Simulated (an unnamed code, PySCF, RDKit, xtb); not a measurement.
# Solving C2F2N+, step by step

Only the formula C2F2N+ is given (charge +1). Aim: find the structure of lowest free energy at 400 K, then its properties.

Plan: many cheap relaxations first (GFN2-xTB), then density-functional screening, relaxation at B3LYP-D3(BJ)/def2-SVP, vibrations and a final energy. The numbers are computed, not measured.

6 further runs of the same task are left out: 6 set aside as unsound or not needed.

## Step 1: Candidates

All bonding patterns within simple valence rules are listed by program: one Lewis structure each, at most two rings and one unusual centre or charged pair. O–O, O–halogen and N–halogen bonds and N–N–N chains are not drawn. That gives 4 candidates.

| label | SMILES | spin |
| --- | --- | --- |
| c004 | N#C[C+](F)F | singlet |
| c089 | FC1=[N+]=C1F | singlet |
| c312 | F[C+]=[N+]=[C-]F | singlet |
| c499 | [C+]#[N+][C-](F)F | singlet |

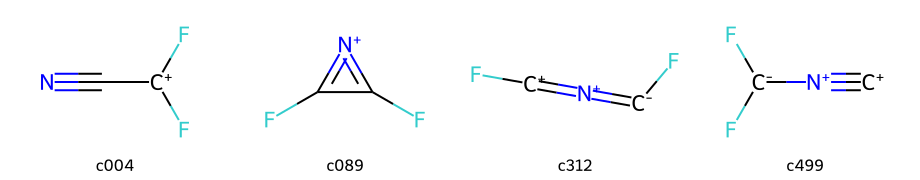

Structural formulas of the candidates.

Candidates are built by distance geometry, with a force field where one applies, in up to four conformers (letters a to d). 1 start with atoms placed at random is added, to find patterns that the rules miss.

## Step 2: Search with GFN2-xTB

All 5 starts are relaxed the same way. One of them, c089a (enumerated, embedded by distance geometry and MMFF94), in full:

The input, start.xyz:

```xyz
5
c089a
C     -2.235550     2.256906    -1.663180
C     -0.744051     1.195635    -1.301936
F     -2.517369     1.934484    -2.926521
F     -1.198956     0.026956    -1.647729
N     -1.236385     2.297932    -0.903139
```

Launch:

```console
$ xtb start.xyz --gfn 2 --opt --chrg 1
```

The program printed (excerpt; [...] marks lines left out):

```text
* xtb version 6.7.1
[...]
          :  # basis functions                  20          :
[...]
          :  # electrons                        26          :
[...]
          :  Hamiltonian                  GFN2-xTB          :
[...]
          :  net charge                          1          :
          :  unpaired electrons                  0          :
[...]
   *** convergence criteria satisfied after 11 iterations ***
[...]
   *** GEOMETRY OPTIMIZATION CONVERGED AFTER 21 ITERATIONS ***
[...]
   *** convergence criteria satisfied after 3 iterations ***
[...]
         ::                     SUMMARY                     ::
         :::::::::::::::::::::::::::::::::::::::::::::::::::::
         :: total energy             -15.980947580059 Eh    ::
         :: gradient norm              0.000477583205 Eh/a0 ::
         :: HOMO-LUMO gap              1.173780326620 eV    ::
         ::.................................................::
         :: SCC energy               -16.144874908279 Eh    ::
         :: -> isotropic ES            0.165015192766 Eh    ::
         :: -> anisotropic ES         -0.006347999149 Eh    ::
         :: -> anisotropic XC          0.007859966703 Eh    ::
         :: -> dispersion             -0.001645437598 Eh    ::
         :: repulsion energy           0.163927328220 Eh    ::
         :: add. restraining           0.000000000000 Eh    ::
         :: total charge               1.000000000000 e     ::
         :::::::::::::::::::::::::::::::::::::::::::::::::::::
[...]
        13        2.0000           -0.6959880             -18.9388 (HOMO)
        14                         -0.6528524             -17.7650 (LUMO)
[...]
     #   Z          covCN         q      C6AA      α(0)
     1   6 C        1.703     0.306    24.477     8.012
     2   6 C        1.703     0.305    24.481     8.012
     3   9 F        0.787     0.124     8.377     3.419
     4   9 F        0.787     0.123     8.381     3.420
     5   7 N        1.824     0.142    19.438     6.533
[...]
     #   Z sym  total        # sym  WBO       # sym  WBO       # sym  WBO
 ---------------------------------------------------------------------------
     1   6 C    3.574 --     5 N    1.744     3 F    1.370     2 C    0.351
                             4 F    0.109
     2   6 C    3.574 --     5 N    1.744     4 F    1.369     1 C    0.351
                             3 F    0.109
     3   9 F    1.640 --     1 C    1.370     5 N    0.121     2 C    0.109
     4   9 F    1.639 --     2 C    1.369     5 N    0.120     1 C    0.109
     5   7 N    3.729 --     1 C    1.744     2 C    1.744     3 F    0.121
                             4 F    0.120
 ---------------------------------------------------------------------------
[...]
molecular dipole:
                 x           y           z       tot (Debye)
 q only:       -2.999       2.916      -3.192
   full:       -3.000       2.917      -3.193      13.377
molecular quadrupole (traceless):
[...]
          | TOTAL ENERGY              -15.980947580059 Eh   |
          | GRADIENT NORM               0.000477583205 Eh/α |
          | HOMO-LUMO GAP               1.173780326620 eV   |
           -------------------------------------------------
[...]
```

## Step 3: What the search left

5 of the 5 relaxations converged. 5 distinct structures remain:

| label | start | SMILES after | spin | energy (kcal/mol) |
| --- | --- | --- | --- | --- |
| c004a | drawn | N#C[C+](F)F | singlet | 0.0 |
| c089a | drawn | F[C+]=[N+]=[C-]F | singlet | 8.6 |
| c312a | drawn | F[C+]=[N+]=[C-]F | singlet | 9.0 |
| c499a | drawn | [C+]#[N+][C-](F)F | singlet | 10.6 |
| c422 | random | FC1=[N+]=C1F | singlet | 12.4 |

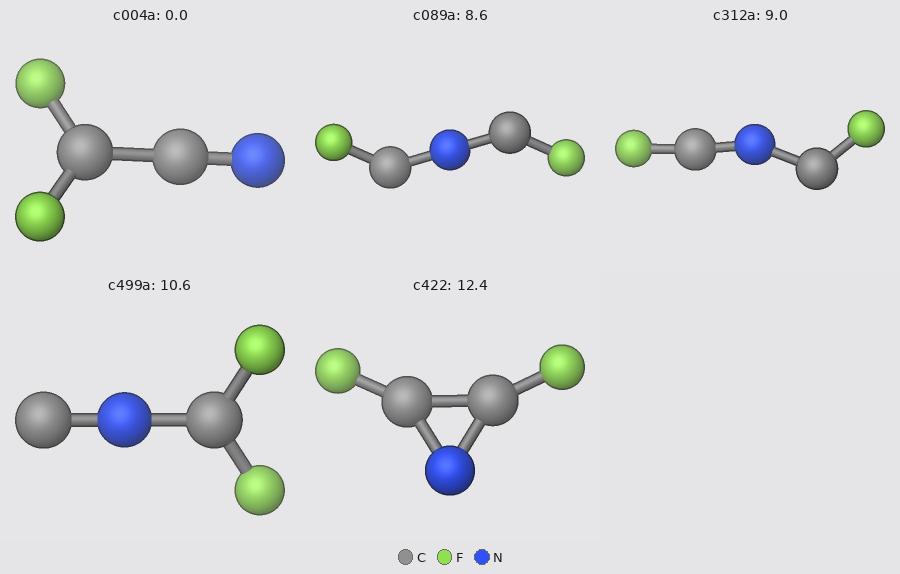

The 5 lowest minima that did not fall apart, with their GFN2-xTB energies in kcal/mol.

## Step 4: Single points on the low minima

A choice of the minima (the low ones first, few conformers of a pattern, up to a cap) and the lowest that fell apart get a single point at r2SCAN-D4/def2-SVP on the tight-binding geometry, and one at HF/STO-3G for comparison. The lowest singlets are also tried as triplets at the same geometry (label ending in t). The first, c004a:

The input, input.yaml:

```yaml
crystal:
  periodic: [false, false, false]
  atoms:
    - {symbol: C, position_ang: [-2.428332, 1.593941, -1.492255]}
    - {symbol: C, position_ang: [-1.053291, 1.484847, -1.820187]}
    - {symbol: F, position_ang: [-0.440337, 2.386473, -2.437043]}
    - {symbol: F, position_ang: [-0.374678, 0.477239, -1.513176]}
    - {symbol: N, position_ang: [-3.542837, 1.677899, -1.229307]}
basis:
  gaussian:
    orbitals: def2-SVP
total_charge: 1
hamiltonian:
  xc: r2scan
  dispersion: d4
scf:
  lower_state_search: off
```

Launch:

```console
$ dft run input.yaml --threads 1 --pin off --max-ram 2610MiB --events-out events.jsonl --progress --plain --runs-dir runs
```

The program printed (excerpt; [...] marks lines left out):

```text
Warning: RAYON_NUM_THREADS=1 ignored (pool sized by the plan → 1); use --threads N
Functional definition: r2SCAN
  name "r2SCAN"
[...]
784 factors; their error is unknown
[...]
mean field -8974.13443101 eV, -329.7933574528 hartree, gradient 1.8e-6 eV, S^2 0.000000; 0 other end points of the search recorded, 0 dependent functions left out
reference -8974.13443458 eV, -329.7933575839 hartree; 18, 18 occupied and 52, 52 virtual orbitals, 784 factors
Total energy: -8974.14959559 eV, -329.7939147409 hartree
Checks for a lower state left out: stability, starts, cluster_reference, orbital_swaps, neighbouring_geometries, increment
```

It took 3.6 s on 1 thread of AMD EPYC (Zen 3), shared host.

Relative energies in kcal/mol, each column from its lowest structure that stays in one piece:

| label | SMILES | spin | GFN2-xTB | HF/STO-3G | r2SCAN-D4/def2-SVP |
| --- | --- | --- | --- | --- | --- |
| c004a | N#C[C+](F)F | singlet | 0.0 | 0.0 | 0.0 |
| c499a | [C+]#[N+][C-](F)F | singlet | 10.6 | 3.2 | 5.7 |
| c422 | FC1=[N+]=C1F | singlet | 12.4 | 23.8 | 12.7 |
| c312a | F[C+]=[N+]=[C-]F | singlet | 9.0 | 54.6 | 48.3 |
| c089a | F[C+]=[N+]=[C-]F | singlet | 8.6 | 74.7 | 49.2 |
| c499at | [C+]#[N+][C-](F)F | triplet | – | – | 59.0 |
| c004at | N#C[C+](F)F | triplet | – | – | 89.5 |
| c422t | FC1=[N+]=C1F | triplet | – | – | 101.0 |

## Step 5: Refinement at B3LYP-D3(BJ)/def2-SVP

3 candidates are relaxed at B3LYP-D3(BJ)/def2-SVP (chosen among the lowest in one piece). The first, c004a:

Edit input.yaml of step 4 so:

```diff
@@ -9,9 +9,6 @@
 basis:
-  gaussian:
-    orbitals: def2-SVP
+  gaussian: {orbitals: def2-SVP}
 total_charge: 1
-hamiltonian:
-  xc: r2scan
-  dispersion: d4
-scf:
-  lower_state_search: off
+hamiltonian: {xc: {name: B3LYP}, dispersion: d3bj}
+scf: {lower_state_search: "off"}
+relax: {f_tol: 0.003}
```

Launch:

```console
$ dft run input.yaml --threads 1 --pin off --max-ram 2610MiB --events-out events.jsonl --progress --plain --runs-dir runs
```

The program printed (excerpt; [...] marks lines left out):

```text
Warning: RAYON_NUM_THREADS=1 ignored (pool sized by the plan → 1); use --threads N
[...]
Functional definition: B3LYP
  name "B3LYP"
[...]
775 factors; integrals over basis functions are off by at most 3.5e-4 eV
[...]
mean field -8978.38169386 eV, -329.9494414836 hartree, gradient 5.9e-6 eV, S^2 0.000000; 0 other end points of the search recorded, 0 dependent functions left out
[...]
reference -8978.38182605 eV, -329.9494463415 hartree; 18, 18 occupied and 52, 52 virtual orbitals, 775 factors
relax step   1: F+E_penalty+E_count = -8978.50635282 eV  Δ(F+E_penalty+E_count) = +0.000e0 eV  max|allowed force component| = 2.494e0 eV/Å  Δτ_max = 0.0000 Å  (16 SCF iters, accepted)
[...]
relax step   5: F+E_penalty+E_count = -8978.53582653 eV  Δ(F+E_penalty+E_count) = -2.661e-5 eV  max|allowed force component| = 2.207e-2 eV/Å  Δτ_max = 0.0014 Å  (15 SCF iters, accepted)
[...]
relax step   6: F+E_penalty+E_count = -8978.53583221 eV  Δ(F+E_penalty+E_count) = -5.684e-6 eV  max|allowed force component| = 4.056e-4 eV/Å  Δτ_max = 0.0004 Å  (15 SCF iters, accepted)
Total energy: -8978.53596401 eV, -329.9551108073 hartree
Atom 0 at    -2.413837     1.591003    -1.497188 Å, force    -0.000233    -0.000130     0.000205 eV/Å
Atom 1 at    -1.045174     1.482742    -1.822737 Å, force     0.000406     0.000058    -0.000240 eV/Å
Atom 2 at    -0.452414     2.389406    -2.434229 Å, force    -0.000062    -0.000078     0.000081 eV/Å
Atom 3 at    -0.383746     0.476874    -1.509575 Å, force    -0.000148     0.000101     0.000017 eV/Å
Atom 4 at    -3.544303     1.680374    -1.228239 Å, force     0.000037     0.000049    -0.000064 eV/Å
Dipole moment:     0.204878    -0.016199    -0.048740 e Å
Checks for a lower state left out: stability, starts, cluster_reference, orbital_swaps, neighbouring_geometries, increment
```

Wall time 23 s (1 thread of AMD EPYC (Zen 3), shared host).

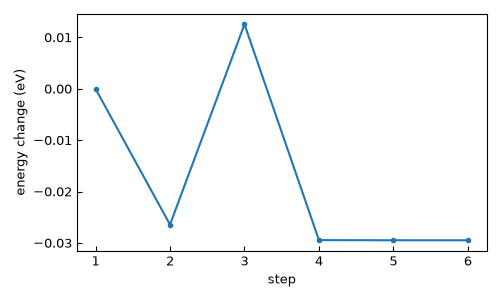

Energy along the run, all evaluated steps.

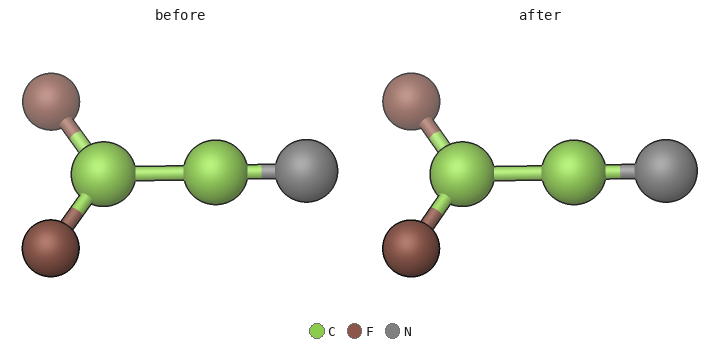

Before and after, at one scale.

After the run. Bond lengths: C1–C2 1.411 Å, C2–F3 1.244 Å, C2–F4 1.244 Å, C1–N5 1.165 Å. Angles: C1–C2–F3 121.3°, C1–C2–F4 121.3°, F3–C2–F4 117.4°, C2–C1–N5 180.0°.

## Step 6: Ranking at B3LYP-D3(BJ)/def2-SVP

| label | spin | r2SCAN-D4/def2-SVP (kcal/mol) | B3LYP-D3(BJ)/def2-SVP, relaxed (kcal/mol) | time |
| --- | --- | --- | --- | --- |
| c004a | singlet | 0.0 | 0.0 | 23 s |
| c499a | singlet | 5.7 | 4.2 | 19 s |
| c422 | singlet | 12.7 | 13.6 | 22 s |

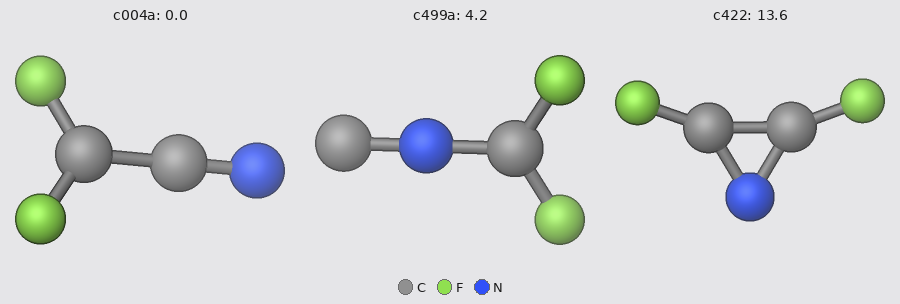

The relaxed structures, with energies at B3LYP-D3(BJ)/def2-SVP in kcal/mol.

## Step 7: Harmonic analysis of the finalists

The lowest few in one piece go on as finalists. Harmonic vibrations at B3LYP-D3(BJ)/def2-SVP test each finalist and give the zero-point energy and the thermal terms. The first, c004a:

The input, input.yaml:

```yaml
basis:
  gaussian:
    orbitals: def2-SVP
crystal:
  periodic: [false, false, false]
  atoms:
    - symbol: C
      position_ang: [-2.413837, 1.591003, -1.497188]
    - symbol: C
      position_ang: [-1.045174, 1.482742, -1.822737]
    - symbol: F
      position_ang: [-0.452414, 2.389406, -2.434229]
    - symbol: F
      position_ang: [-0.383746, 0.476874, -1.509575]
    - symbol: N
      position_ang: [-3.544303, 1.680374, -1.228239]
total_charge: 1
hamiltonian:
  xc: {name: B3LYP}
  dispersion: d3bj
phonons: {}
scf:
  lower_state_search: "off"
```

Launch:

```console
$ dft run input.yaml --threads 1 --pin off --max-ram 2610MiB --events-out events.jsonl --progress --plain --runs-dir runs
```

The program printed (excerpt; [...] marks lines left out):

```text
Warning: RAYON_NUM_THREADS=1 ignored (pool sized by the plan → 1); use --threads N
Functional definition: B3LYP
  name "B3LYP"
[...]
776 factors; integrals over basis functions are off by at most 3.5e-4 eV
[...]
mean field -8978.41104343 eV, -329.9505200603 hartree, gradient 5.2e-6 eV, S^2 0.000000; 0 other end points of the search recorded, 0 dependent functions left out
[...]
reference -8978.41117523 eV, -329.9505249040 hartree; 18, 18 occupied and 52, 52 virtual orbitals, 776 factors
[...]
776 factors; integrals over basis functions are off by at most 3.5e-4 eV
mean field -8978.41057033 eV, -329.9505026745 hartree, gradient 1.1e-6 eV, S^2 0.000000; 0 other end points of the search recorded, 0 dependent functions left out
[...]
reference -8978.41070208 eV, -329.9505075162 hartree; 18, 18 occupied and 52, 52 virtual orbitals, 776 factors
[...]
776 factors; integrals over basis functions are off by at most 3.5e-4 eV
[...]
mean field -8978.41101161 eV, -329.9505188912 hartree, gradient 1.4e-6 eV, S^2 0.000000; 0 other end points of the search recorded, 0 dependent functions left out
[...]
reference -8978.41114342 eV, -329.9505237350 hartree; 18, 18 occupied and 52, 52 virtual orbitals, 776 factors
Total energy: -8978.53596415 eV, -329.9551108122 hartree
Atom 0 at    -2.413837     1.591003    -1.497188 Å, force    -0.000176    -0.000131     0.000189 eV/Å
Atom 1 at    -1.045174     1.482742    -1.822737 Å, force     0.000373     0.000016    -0.000207 eV/Å
Atom 2 at    -0.452414     2.389406    -2.434229 Å, force    -0.000042    -0.000048     0.000060 eV/Å
Atom 3 at    -0.383746     0.476874    -1.509575 Å, force    -0.000150     0.000111     0.000011 eV/Å
Atom 4 at    -3.544303     1.680374    -1.228239 Å, force    -0.000005     0.000053    -0.000054 eV/Å
Dipole moment:     0.204879    -0.016198    -0.048741 e Å
Vibrations: 181.11 231.99 543.55 596.21 765.13 880.51 1525.54 1616.58 2353.14 cm⁻¹, zero-point energy 0.538944 eV
Checks for a lower state left out: stability, starts, cluster_reference, orbital_swaps, neighbouring_geometries, increment
```

Wall time 89 s (1 thread of AMD EPYC (Zen 3), shared host).

## Step 8: Zero-point energy and free-energy terms

At 400 K and 1 atm, ideal gas, rigid rotor and harmonic oscillator:

| label | SMILES | spin | point group | lowest mode (cm⁻¹) | zero-point (kcal/mol) | G − E (kcal/mol) |
| --- | --- | --- | --- | --- | --- | --- |
| c004a | N#C[C+](F)F | singlet | C2v | 181 | 12.4 | -11.8 |
| c499a | [C+]#[N+][C-](F)F | singlet | C2v | 153 | 12.2 | -12.1 |
| c422 | FC1=[N+]=C1F | singlet | C2v | 318 | 12.8 | -10.7 |

## Step 9: Energies at the top level

Single points at CCSD(T)/def2-TZVPP on the refined geometries decide the order.

c004a, CCSD(T)/def2-TZVPP:

Edit input.yaml of step 7 so:

```diff
@@ -1,4 +1 @@
-basis:
-  gaussian:
-    orbitals: def2-SVP
 crystal:
@@ -16,8 +13,8 @@
       position_ang: [-3.544303, 1.680374, -1.228239]
+basis:
+  gaussian:
+    orbitals: def2-TZVPP
 total_charge: 1
-hamiltonian:
-  xc: {name: B3LYP}
-  dispersion: d3bj
-phonons: {}
-scf:
-  lower_state_search: "off"
+correlation:
+  method: ccsd_t
+  frozen_orbitals: {C: 1, "N": 1, F: 1}
```

Launch:

```console
$ dft run input.yaml --threads 1 --pin off --max-ram 2610MiB --events-out events.jsonl --progress --plain --runs-dir runs
```

The program printed (excerpt; [...] marks lines left out):

```text
Warning: RAYON_NUM_THREADS=1 ignored (pool sized by the plan → 1); use --threads N
Functional definition: HF
  name "HF"
[...]
1023 factors; integrals over basis functions are off by at most 1.1e-3 eV
[...]
mean field -8946.58602273 eV, -328.7809721217 hartree, gradient 2.2e-6 eV, S^2 0.000000; 0 other end points of the search recorded, 0 dependent functions left out; unrestricted orbitals would lower it
5 core orbitals not correlated: weight in the atoms' cores, before any rotation towards them, 1.000 or more for the frozen orbitals, at most 0.000 for the correlated occupied ones
reference -8946.58602273 eV, -328.7809721217 hartree; 13, 13 occupied and 137, 137 virtual orbitals, 1023 factors
second order -26.13264690 eV of doubles, -0.00000000 eV of singles
cycle   1  -25.10382707 eV  change     1.0e0 eV  update   1.4e-1
[...]
cycle  12  -26.06662763 eV  change   -1.3e-5 eV  update   3.2e-6
perturbative correction -1.18923473 eV, -0.0437035701 hartree
Total energy: -8973.84188509 eV, -329.7826065884 hartree
```

Wall time 2.2 min (1 thread of AMD EPYC (Zen 3), shared host); peak memory 1.2 GiB.

## Step 10: c499a at CCSD(T)/def2-TZVPP

The input, input.yaml:

```yaml
crystal:
  periodic: [false, false, false]
  atoms:
    - symbol: C
      position_ang: [-3.153711, 2.518440, -2.473523]
    - symbol: C
      position_ang: [-1.196713, 1.269231, -1.507692]
    - symbol: F
      position_ang: [-0.076604, 1.806937, -1.377526]
    - symbol: F
      position_ang: [-1.298008, 0.081132, -1.135027]
    - symbol: N
      position_ang: [-2.209887, 1.916019, -2.007739]
basis:
  gaussian:
    orbitals: def2-TZVPP
total_charge: 1
correlation:
  method: ccsd_t
  frozen_orbitals: {C: 1, "N": 1, F: 1}
```

Launch:

```console
$ dft run input.yaml --threads 1 --pin off --max-ram 2610MiB --events-out events.jsonl --progress --plain --runs-dir runs
```

The program printed (excerpt; [...] marks lines left out):

```text
Warning: RAYON_NUM_THREADS=1 ignored (pool sized by the plan → 1); use --threads N
Functional definition: HF
  name "HF"
[...]
1024 factors; integrals over basis functions are off by at most 1.2e-3 eV
[...]
mean field -8946.94685592 eV, -328.7942324966 hartree, gradient 5.6e-6 eV, S^2 0.000000; 0 other end points of the search recorded, 0 dependent functions left out
5 core orbitals not correlated: weight in the atoms' cores, before any rotation towards them, 1.000 or more for the frozen orbitals, at most 0.000 for the correlated occupied ones
reference -8946.94685592 eV, -328.7942324966 hartree; 13, 13 occupied and 137, 137 virtual orbitals, 1024 factors
second order -25.19719885 eV of doubles, -0.00000000 eV of singles
cycle   1  -24.63924993 eV  change    5.6e-1 eV  update   1.3e-1
[...]
cycle  10  -25.47655879 eV  change   -3.0e-5 eV  update   2.4e-5
perturbative correction -1.10360040 eV, -0.0405565667 hartree
Total energy: -8973.52701511 eV, -329.7710353301 hartree
```

Run time: 57 s. Hardware: 1 thread of AMD EPYC (Zen 3), shared host; peak memory 0.89 GiB.

For c004a the log finds that unrestricted Hartree-Fock orbitals lie lower, a sign to watch the closed-shell reference there.

## Step 11: The ranking

Energies in kcal/mol from c004a; G adds the thermal terms to the CCSD(T)/def2-TZVPP energy. The columns left of the relaxed level are at the tight-binding geometries.

| label | SMILES | spin | GFN2-xTB | HF/STO-3G | r2SCAN-D4/def2-SVP | B3LYP-D3(BJ)/def2-SVP | HF/def2-TZVPP | MP2/def2-TZVPP | CCSD(T)/def2-TZVPP | G | share at equilibrium | T1 |
| --- | --- | --- | --- | --- | --- | --- | --- | --- | --- | --- | --- | --- |
| c004a | N#C[C+](F)F | singlet | 0.0 | 0.0 | 0.0 | 0.0 | 0.0 | 0.0 | 0.0 | 0.0 | 100.0 % | 0.019 |
| c499a | [C+]#[N+][C-](F)F | singlet | 10.6 | 3.2 | 5.7 | 4.2 | -8.3 | 13.3 | 7.3 | 7.0 | < 0.1 % | 0.018 |
| c422 | FC1=[N+]=C1F | singlet | 12.4 | 23.8 | 12.7 | 13.6 | 7.3 | 17.0 | 15.7 | 16.7 | < 0.1 % | 0.016 |

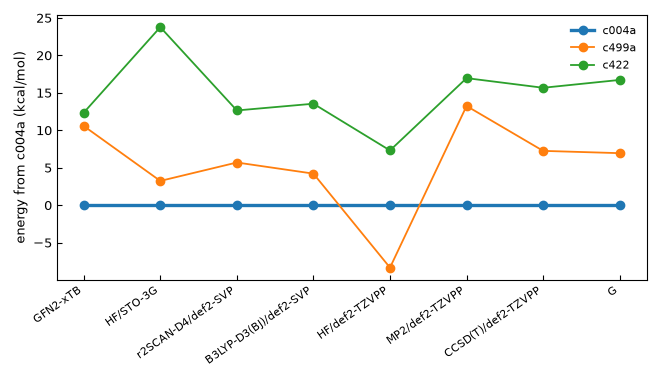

The finalists at each level, measured from c004a.

Lowest found: c004a, `N#C[C+](F)F`, a singlet of point group C2v. Bond lengths: C1–C2 1.411 Å, C2–F3 1.244 Å, C2–F4 1.244 Å, C1–N5 1.165 Å. Angles: C1–C2–F3 121.3°, C1–C2–F4 121.3°, F3–C2–F4 117.4°, C2–C1–N5 180.0°.

```xyz
5

C    -2.4138    1.5910   -1.4972
C    -1.0452    1.4827   -1.8227
F    -0.4524    2.3894   -2.4342
F    -0.3837    0.4769   -1.5096
N    -3.5443    1.6804   -1.2282
```

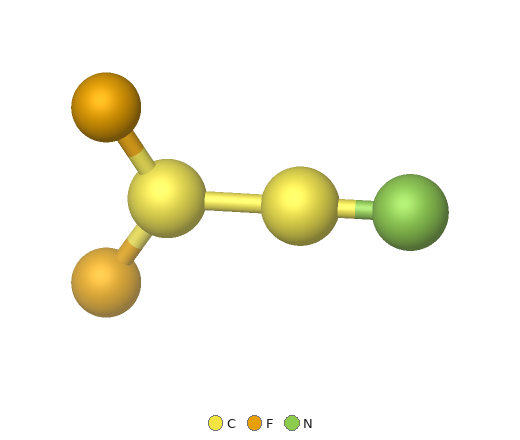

The lowest structure found, seen from a chosen angle (carbon yellow, fluorine amber, nitrogen green).

(Continued in part 2 of 2.)
